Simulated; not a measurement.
# OsSe (rocksalt): the equilibrium volume

At what volume is OsSe (rocksalt) free of pressure? The start comes from a prototype table, not from a measured structure.

Method: DFT r²SCAN, scalar-relativistic, plane waves, PAW (the target; the first runs use scalar-relativistic PBE).

4 further runs of the same task are left out: 1 for a known fault of the program, 3 that didn't finish. Runs told in other sessions of the task aren't counted.

## (1) The structure to begin with

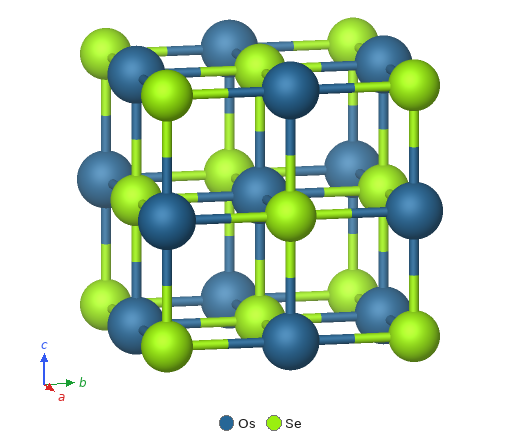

The starting structure, seen slightly off an axis (osmium blue, selenium green). Atoms on the faces are drawn again on the opposite ones. The cell drawn here is the conventional one.

As a file:

```cif
data_structure
_symmetry_space_group_name_H-M 'P 1'
_symmetry_Int_Tables_number 1
_cell_length_a 3.6911
_cell_length_b 3.6911
_cell_length_c 3.6911
_cell_angle_alpha 60.000
_cell_angle_beta 60.000
_cell_angle_gamma 60.000
_cell_volume 35.56
loop_
_atom_site_label
_atom_site_type_symbol
_atom_site_fract_x
_atom_site_fract_y
_atom_site_fract_z
_atom_site_occupancy
Os1 Os 0.50000 0.50000 0.50000 1
Se1 Se 0.00000 0.00000 0.00000 1
```

The moments start at Os 1.00 μB.

## (2) The first run (PBE, 6×6×6 mesh)

File input.yaml:

```yaml
crystal:
  lattice:
    - [0.0, 2.61, 2.61]
    - [2.61, 0.0, 2.61]
    - [2.61, 2.61, 0.0]
  atoms:
    - { symbol: Os, position: [0.5, 0.5, 0.5], spin: 1.0 }
    - { symbol: Se, position: [0.0, 0.0, 0.0] }
basis:
  ecutwfc: 420
  ecutrho_ratio: 4
kpoints:
  mp_grid: { grid: [6, 6, 6] }
hamiltonian:
  xc: pbe
scf:
  occupations: { method: gaussian, width: 0.05 }
output:
  forces: true
  stress: true
  eigenvalues: true
  populations: true
magnetization:
  spin_polarized: true
```

Launch:

```sh
$ dft run input.yaml --threads 2 --pin off --max-ram 2662MiB --backend cpu --events-out ev --progress --plain --runs-dir out
```

Log, shortened:

```text
Warning: RAYON_NUM_THREADS=2 ignored (pool sized by the plan → 2); use --threads N
[...]
Pseudopotentials: kind: paw
Pseudopotential: Os, paw, valence charge 16, recommended cutoff 420 eV (normal), Os.paw
Pseudopotential: Se, paw, valence charge 16, recommended cutoff 420 eV (normal), Se.paw
Functional definition: PBE
[...]
Crystal: 2 atoms, lattice volume = 35.559 Å³
Basis set: ecut = 420 eV, 725 PW (Γ), exchange–correlation on 50×50×50 points (8 copies of the dense FFT grid, shifted against one another)
Bands: 21, of which v1, the nominal top of the filled ones, is band 16 counted from 1 (15 counted from 0)
Symmetry: 48 space group operations
Space group: Fm-3m (ITA 225), of the structure as read, at distance tolerance 3.3e-5 Å
Magnetic group: BNS 225.116 (UNI 1618), of the structure as read, at distance tolerance 3.3e-5 Å
k-points: 16 of 216
[...]
Starting moments: Σ|m| = 1 μB on 1 of 2 sites
[...]
SCF iter   1: F=—  HF=-16850.657671 eV  |F-HF|=—  |Δ(HF+E_count)|=         —  Δρ=2.54e-2 (↑2.54e-2 ↓2.44e-2)  dr2=1.60e-1  dr2_m=9.64e-2  M=0.350 μB ∫|m|=0.411 μB  β_m=0.30  ethr=5.01e-4  ⟨swp⟩=1.0  Hψ=3732  notcnv=0
[...]
spin=Collinear: Kerker preconditioning applied to the charge; magnetization (m = ρ↑ − ρ↓) channel mixes plain (no charge-response kernel on spin).
[...]
SCF iter  11: F=-16851.273903 eV  HF=-16851.273903 eV  |F-HF|=7.28e-12  |Δ(HF+E_count)|=  1.20e-10  Δρ=1.73e-7 (↑1.01e-7 ↓1.73e-7)  dr2=1.74e-11  dr2_m=3.41e-12  M=0.276 μB ∫|m|=0.297 μB  ethr=3.11e-12  ⟨swp⟩=3.0  Hψ=2023  notcnv=0
[...]
SCF converged after 11 iterations
Magnetization: 0.2755 μB (16.1378 up, 15.8622 down)
Absolute magnetization: 0.2966 μB (∫|ρ↑−ρ↓|, with the PAW one-centre terms)
Spin contamination: 0.0013 ħ² per cell (⟨S²⟩ above its minimum at these occupations)
Per-site moments (μB) at R_I (Å): [(0.23492669638548402, 1.076625), (-0.006514182450509789, 1.076625)]
Free energy (F): -16851.273903 eV
[...]
E sigma→0 (E₀):  -16851.272269 eV
Entropy (-TS):   -0.003268 eV (-1.634 meV/atom)
Fermi energy:    16.561535 eV
[...]
--- Forces (eV/Å), atoms counted from 1 ---
  atom   1  Os     0.00000000     0.00000000    -0.00000000
  atom   2  Se    -0.00000000     0.00000000     0.00000000
[...]
--- Stress (GPa, compression-positive) ---
       -4.489472      -0.000000       0.000000
       -0.000000      -4.489472       0.000000
        0.000000      -0.000000      -4.489472
  P = ⅓ Tr σ = -4.4895 GPa (-44.895 kbar)
--- Band table (eV; the first three rows and the last of 32) ---
  k-point 0 ↑: bands = ["-68.8285", "-32.4880", "-32.4880", "-32.4796", "-32.4796", "-32.4796", "-28.3387", "-28.3387", "-28.3387", "0.7889", "14.3537", "14.3537", "14.3537", "14.5756", "14.5756", "14.7870", "14.7870", "14.7870", "18.4337", "25.7080", "29.1514"]
[...]
--- Löwdin populations: 2 sites ---
  site symbol       q [e]    m [muB]
     0     Os     15.8479     0.2893
     1     Se     15.9953    -0.0119
  spilling = 0.004899 (of n_electrons = 32.000000)
```

Wall time 1.3 s (2 threads of Arm Neoverse V2, shared host); peak memory 0.3 GiB.

Read off: volume 17.780 Å³/atom, pressure -4.49 GPa, metallic, spin moments in the atoms' spheres Os 0.23 μB.

## (3) Next volume: 17.247 Å³/atom (PBE, 6×6×6 mesh)

input.yaml: that of step 2 with these lines changed.

```diff
@@ -2,7 +2,7 @@
   lattice:
-    - [0.0, 2.61, 2.61]
-    - [2.61, 0.0, 2.61]
-    - [2.61, 2.61, 0.0]
+    - [0.0, 2.5836968722, 2.5836968722]
+    - [2.5836968722, 0.0, 2.5836968722]
+    - [2.5836968722, 2.5836968722, 0.0]
   atoms:
-    - { symbol: Os, position: [0.5, 0.5, 0.5], spin: 1.0 }
+    - { symbol: Os, position: [0.5, 0.5, 0.5], spin: 0.26 }
     - { symbol: Se, position: [0.0, 0.0, 0.0] }
```

Launch:

```sh
$ dft run input.yaml --threads 2 --pin off --max-ram 2662MiB --backend cpu --events-out ev --progress --plain --runs-dir out
```

Log, shortened:

```text
Warning: RAYON_NUM_THREADS=2 ignored (pool sized by the plan → 2); use --threads N
[...]
[... 4 set-up lines as earlier in the session ...]
[...]
Crystal: 2 atoms, lattice volume = 34.495 Å³
Basis set: ecut = 420 eV, 645 PW (Γ), exchange–correlation on 50×50×50 points (8 copies of the dense FFT grid, shifted against one another)
Bands: 21, of which v1, the nominal top of the filled ones, is band 16 counted from 1 (15 counted from 0)
[... 2 set-up lines as earlier in the session ...]
Magnetic group: BNS 225.116 (UNI 1618), of the structure as read, at distance tolerance 3.3e-5 Å
k-points: 16 of 216
[...]
Starting moments: Σ|m| = 0.26 μB on 1 of 2 sites
[...]
Absolute magnetization: 0.1999 μB (∫|ρ↑−ρ↓|, with the PAW one-centre terms)
Spin contamination: 0.0008 ħ² per cell (⟨S²⟩ above its minimum at these occupations)
Per-site moments (μB) at R_I (Å): [(0.15727892045570918, 1.0657749597825001), (-0.008141845858700338, 1.0657749597825001)]
Free energy (F): -16851.290005 eV
[...]
E sigma→0 (E₀):  -16851.288704 eV
Entropy (-TS):   -0.002602 eV (-1.301 meV/atom)
Fermi energy:    17.245939 eV
[...]
--- Forces (eV/Å), atoms counted from 1 ---
  atom   1  Os     0.00000000    -0.00000000    -0.00000000
  atom   2  Se    -0.00000000     0.00000000     0.00000000
[...]
--- Stress (GPa, compression-positive) ---
       -0.183401      -0.000000       0.000000
       -0.000000      -0.183401      -0.000000
       -0.000000      -0.000000      -0.183401
  P = ⅓ Tr σ = -0.1834 GPa (-1.834 kbar)
--- Band table (eV; the first three rows and the last of 32) ---
[... band rows left out ...]
[...]
--- Löwdin populations: 2 sites ---
  site symbol       q [e]    m [muB]
     0     Os     15.8654     0.1915
     1     Se     15.9736    -0.0122
  spilling = 0.005032 (of n_electrons = 32.000000)
```

It took 1.2 s on 2 threads of Arm Neoverse V2, shared host; peak memory 0.3 GiB.

In short: volume 17.247 Å³/atom, pressure -0.18 GPa, no gap, spin moments in the atoms' spheres Os 0.16 μB.

## (4) First run at r²SCAN

input.yaml: that of step 3 with these lines changed.

```diff
@@ -6,11 +6,11 @@
   atoms:
-    - { symbol: Os, position: [0.5, 0.5, 0.5], spin: 0.26 }
+    - { symbol: Os, position: [0.5, 0.5, 0.5], spin: 1.0 }
     - { symbol: Se, position: [0.0, 0.0, 0.0] }
 basis:
-  ecutwfc: 420
+  ecutwfc: 500
   ecutrho_ratio: 4
 kpoints:
-  mp_grid: { grid: [6, 6, 6] }
+  mp_grid: { grid: [12, 12, 12] }
 hamiltonian:
-  xc: pbe
+  xc: r2scan
 scf:
```

Launch:

```sh
$ dft run input.yaml --threads 2 --pin off --max-ram 2662MiB --backend cpu --events-out ev --progress --plain --runs-dir out
```

Log, shortened:

```text
Warning: RAYON_NUM_THREADS=2 ignored (pool sized by the plan → 2); use --threads N
[...]
[... 1 set-up line as earlier in the session ...]
Pseudopotential: Os, paw, valence charge 16, recommended cutoff 500 eV (meta_gga), Os.paw
Pseudopotential: Se, paw, valence charge 16, recommended cutoff 500 eV (meta_gga), Se.paw
Functional definition: r2SCAN
[...]
Crystal: 2 atoms, lattice volume = 34.495 Å³
Basis set: ecut = 500 eV, 893 PW (Γ), exchange–correlation on 108×108×108 points (64 copies of the dense FFT grid, shifted against one another)
Bands: 21, of which v1, the nominal top of the filled ones, is band 16 counted from 1 (15 counted from 0)
[... 2 set-up lines as earlier in the session ...]
Magnetic group: BNS 225.116 (UNI 1618), of the structure as read, at distance tolerance 3.3e-5 Å
k-points: 72 of 1728
[...]
Starting moments: Σ|m| = 1 μB on 1 of 2 sites
[...]
Absolute magnetization: 0.8050 μB (∫|ρ↑−ρ↓|, with the PAW one-centre terms)
Spin contamination: 0.0134 ħ² per cell (⟨S²⟩ above its minimum at these occupations)
Per-site moments (μB) at R_I (Å): [(-0.6325588792633723, 1.0657749597825001), (-0.027706157812802133, 1.0657749597825001)]
Free energy (F): -16873.466092 eV
[...]
E sigma→0 (E₀):  -16873.464024 eV
Entropy (-TS):   -0.004137 eV (-2.069 meV/atom)
Fermi energy:    17.224261 eV
[...]
--- Forces (eV/Å), atoms counted from 1 ---
  atom   1  Os     0.00000000     0.00000000     0.00000000
  atom   2  Se    -0.00000000     0.00000000     0.00000000
[...]
--- Stress (GPa, compression-positive) ---
       -1.924200       0.000000       0.000000
        0.000000      -1.924200      -0.000000
       -0.000000       0.000000      -1.924200
  P = ⅓ Tr σ = -1.9242 GPa (-19.242 kbar)
--- Band table (eV; the first three rows and the last of 144) ---
[... band rows left out ...]
[...]
--- Löwdin populations: 2 sites ---
  site symbol       q [e]    m [muB]
     0     Os     15.8137    -0.7565
     1     Se     16.0403    -0.0369
  spilling = 0.004562 (of n_electrons = 32.000000)
```

Wall time 15 s (2 threads of Arm Neoverse V2, shared host); peak memory 0.49 GiB.

In short: volume 17.247 Å³/atom, pressure -1.92 GPa, metallic, spin moments in the atoms' spheres Os -0.63 μB.

## (5) Stepping to 17.026 Å³/atom

File input.yaml:

```yaml
crystal:
  lattice:
    - [0.0, 2.5726014041, 2.5726014041]
    - [2.5726014041, 0.0, 2.5726014041]
    - [2.5726014041, 2.5726014041, 0.0]
  atoms:
    - { symbol: Os, position: [0.5, 0.5, 0.5], spin: -0.7 }
    - { symbol: Se, position: [0.0, 0.0, 0.0] }
basis:
  ecutwfc: 500
  ecutrho_ratio: 4
kpoints:
  mp_grid: { grid: [12, 12, 12] }
hamiltonian:
  xc: r2scan
scf:
  occupations: { method: gaussian, width: 0.05 }
output:
  forces: true
  stress: true
  eigenvalues: true
  populations: true
magnetization:
  spin_polarized: true
```

Launch:

```sh
$ dft run input.yaml --threads 2 --pin off --max-ram 2662MiB --backend cpu --events-out ev --progress --plain --runs-dir out
```

Log, shortened:

```text
Warning: RAYON_NUM_THREADS=2 ignored (pool sized by the plan → 2); use --threads N
[...]
[... 4 set-up lines as earlier in the session ...]
[...]
Crystal: 2 atoms, lattice volume = 34.052 Å³
Basis set: ecut = 500 eV, 893 PW (Γ), exchange–correlation on 108×108×108 points (64 copies of the dense FFT grid, shifted against one another)
Bands: 21, of which v1, the nominal top of the filled ones, is band 16 counted from 1 (15 counted from 0)
[... 1 set-up line as earlier in the session ...]
Space group: Fm-3m (ITA 225), of the structure as read, at distance tolerance 3.2e-5 Å
Magnetic group: BNS 225.116 (UNI 1618), of the structure as read, at distance tolerance 3.2e-5 Å
k-points: 72 of 1728
[...]
Starting moments: Σ|m| = 0.7 μB on 1 of 2 sites
[...]
Absolute magnetization: 0.7943 μB (∫|ρ↑−ρ↓|, with the PAW one-centre terms)
Spin contamination: 0.0127 ħ² per cell (⟨S²⟩ above its minimum at these occupations)
Per-site moments (μB) at R_I (Å): [(-0.6211155448278088, 1.0611980791912499), (-0.028874259681147447, 1.0611980791912499)]
Free energy (F): -16873.468445 eV
[...]
E sigma→0 (E₀):  -16873.466365 eV
Entropy (-TS):   -0.004160 eV (-2.080 meV/atom)
Fermi energy:    17.510752 eV
[...]
--- Forces (eV/Å), atoms counted from 1 ---
  atom   1  Os     0.00000000    -0.00000000     0.00000000
  atom   2  Se    -0.00000000     0.00000000     0.00000000
[...]
--- Stress (GPa, compression-positive) ---
        0.240184       0.000000       0.000000
        0.000000       0.240184       0.000000
        0.000000       0.000000       0.240184
  P = ⅓ Tr σ = 0.2402 GPa (2.402 kbar)
--- Band table (eV; the first three rows and the last of 144) ---
[... band rows left out ...]
[...]
--- Löwdin populations: 2 sites ---
  site symbol       q [e]    m [muB]
     0     Os     15.8216    -0.7444
     1     Se     16.0306    -0.0388
  spilling = 0.004617 (of n_electrons = 32.000000)
```

Wall time 17 s (2 threads of Arm Neoverse V2, shared host); peak memory 0.49 GiB.

This gives: volume 17.026 Å³/atom, pressure 0.24 GPa, a metal on this mesh, spin moments in the atoms' spheres Os -0.62 μB.

## (6) Next volume: 17.050 Å³/atom

File input.yaml:

```yaml
crystal:
  lattice:
    - [0.0, 2.5737990555, 2.5737990555]
    - [2.5737990555, 0.0, 2.5737990555]
    - [2.5737990555, 2.5737990555, 0.0]
  atoms:
    - { symbol: Os, position: [0.5, 0.5, 0.5], spin: -0.68 }
    - { symbol: Se, position: [0.0, 0.0, 0.0] }
basis:
  ecutwfc: 500
  ecutrho_ratio: 4
kpoints:
  mp_grid: { grid: [12, 12, 12] }
hamiltonian:
  xc: r2scan
scf:
  occupations: { method: gaussian, width: 0.05 }
output:
  forces: true
  stress: true
  eigenvalues: true
  populations: true
magnetization:
  spin_polarized: true
```

Launch:

```sh
$ dft run input.yaml --threads 2 --pin off --max-ram 2662MiB --backend cpu --events-out ev --progress --plain --runs-dir out
```

Log, shortened:

```text
Warning: RAYON_NUM_THREADS=2 ignored (pool sized by the plan → 2); use --threads N
[...]
[... 4 set-up lines as earlier in the session ...]
[...]
Crystal: 2 atoms, lattice volume = 34.100 Å³
Basis set: ecut = 500 eV, 893 PW (Γ), exchange–correlation on 108×108×108 points (64 copies of the dense FFT grid, shifted against one another)
Bands: 21, of which v1, the nominal top of the filled ones, is band 16 counted from 1 (15 counted from 0)
[... 2 set-up lines as earlier in the session ...]
Magnetic group: BNS 225.116 (UNI 1618), of the structure as read, at distance tolerance 3.2e-5 Å
k-points: 72 of 1728
[...]
Starting moments: Σ|m| = 0.68 μB on 1 of 2 sites
[...]
Absolute magnetization: 0.7956 μB (∫|ρ↑−ρ↓|, with the PAW one-centre terms)
Spin contamination: 0.0128 ħ² per cell (⟨S²⟩ above its minimum at these occupations)
Per-site moments (μB) at R_I (Å): [(-0.6225017279381744, 1.06169211039375), (-0.028743450909814502, 1.06169211039375)]
Free energy (F): -16873.468489 eV
[...]
E sigma→0 (E₀):  -16873.466412 eV
Entropy (-TS):   -0.004154 eV (-2.077 meV/atom)
Fermi energy:    17.479655 eV
[...]
--- Forces (eV/Å), atoms counted from 1 ---
  atom   1  Os     0.00000000     0.00000000     0.00000000
  atom   2  Se    -0.00000000     0.00000000     0.00000000
[...]
--- Stress (GPa, compression-positive) ---
       -0.000379       0.000000       0.000000
        0.000000      -0.000379      -0.000000
        0.000000      -0.000000      -0.000379
  P = ⅓ Tr σ = -0.0004 GPa (-0.004 kbar)
--- Band table (eV; the first three rows and the last of 144) ---
[... band rows left out ...]
[...]
--- Löwdin populations: 2 sites ---
  site symbol       q [e]    m [muB]
     0     Os     15.8208    -0.7459
     1     Se     16.0317    -0.0386
  spilling = 0.004611 (of n_electrons = 32.000000)
```

It took 17 s on 2 threads of Arm Neoverse V2, shared host; peak memory 0.49 GiB.

Read off: volume 17.050 Å³/atom, pressure 0.00 GPa, metallic, spin moments in the atoms' spheres Os -0.62 μB.

## (7) The volume search in one table

```
step   level      mesh  relaxed  volume (Å³/atom)  pressure (GPa)
   2     PBE     6×6×6  nothing            17.780           -4.49
   3     PBE     6×6×6  nothing            17.247           -0.18
   4  r²SCAN  12×12×12  nothing            17.247           -1.92
   5  r²SCAN  12×12×12  nothing            17.026            0.24
   6  r²SCAN  12×12×12  nothing            17.050            0.00
```

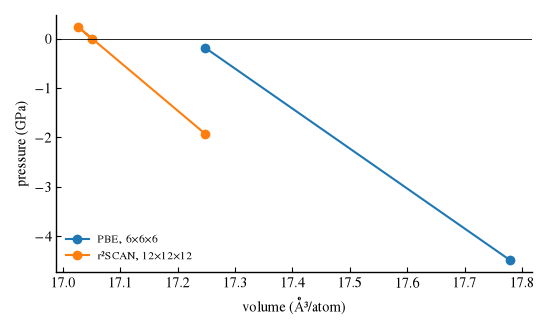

Pressure against volume, run by run.

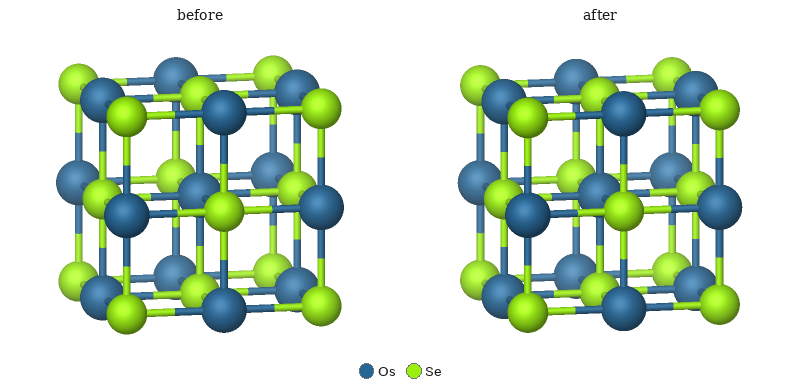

The structure before (left) and after (right), at one scale. Drawn in the start's conventional cell.

How the cell compares, before and after:

| cell as typed | before | after | change |
| --- | --- | --- | --- |
| a (Å) | 3.691 | 3.640 | -1.4 % |
| b (Å) | 3.691 | 3.640 | -1.4 % |
| c (Å) | 3.691 | 3.640 | -1.4 % |
| volume (Å³/atom) | 17.780 | 17.050 | -4.1 % |
| shortest distance (Å) | 2.610 | 2.574 | -1.4 % |
| space group | Fm-3m | Fm-3m | same |

## (8) Summary of results

```
               quantity                                                                      value
                 volume                                                             17.050 Å³/atom
               pressure                                                                   0.00 GPa
      conventional cell  a = 5.148 Å, b = 5.148 Å, c = 5.148 Å, α = 90.00°, β = 90.00°, γ = 90.00°
        gap on the mesh                                                               none (metal)
spin moments in spheres                                                                Os -0.62 μB
```

From the first run shown, the volume went from 17.78 to 17.05 Å³/atom (-4.1 %) in 5 runs, where the pressure is zero within 0.01 GPa. Spin–orbit coupling is left out, though the cell holds Os; in elements this heavy it can shift levels and gaps by tenths of an eV.
